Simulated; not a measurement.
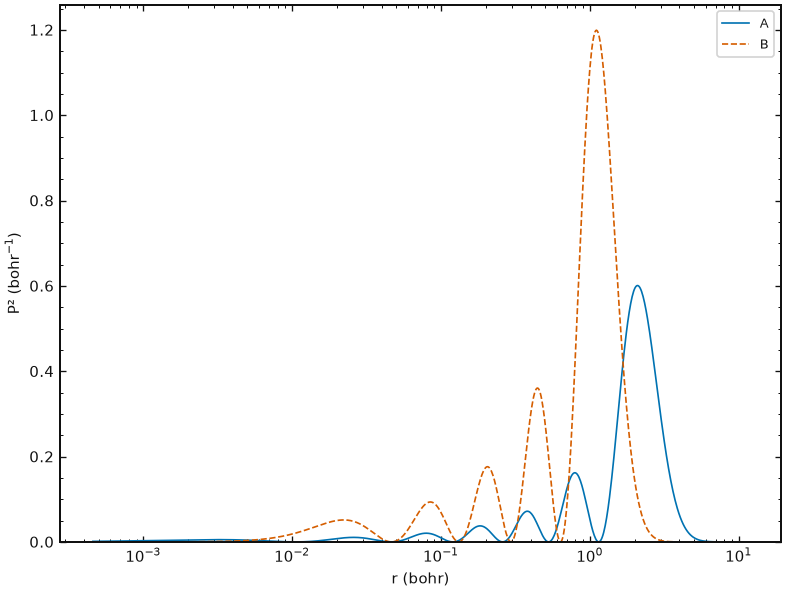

System: the darmstadtium ion Ds⁺, configuration [Rn] 5f14 6d6 7s2 7p1 (high spin). All numbers are computed, not measured: scalar-relativistic Kohn-Sham, BLYP, spin-polarised, spherical densities, finite nucleus (the in-house radial solver).

The plot shows the radial probability densities P² of 6p up and 7s up.

Question: Which curve belongs to which orbital?

Answer: A is 7s up; B is 6p up. 6p up: outer maximum at 1.11 bohr, ⟨r⟩ = 1.22 bohr, 4 nodes, eigenvalue −69.1 eV; 7s up: outer maximum at 2.09 bohr, ⟨r⟩ = 2.36 bohr, 6 nodes, eigenvalue −19.9 eV.

Timing: the run behind this needed 0.35 s (wall time) on one thread (processor not recorded).
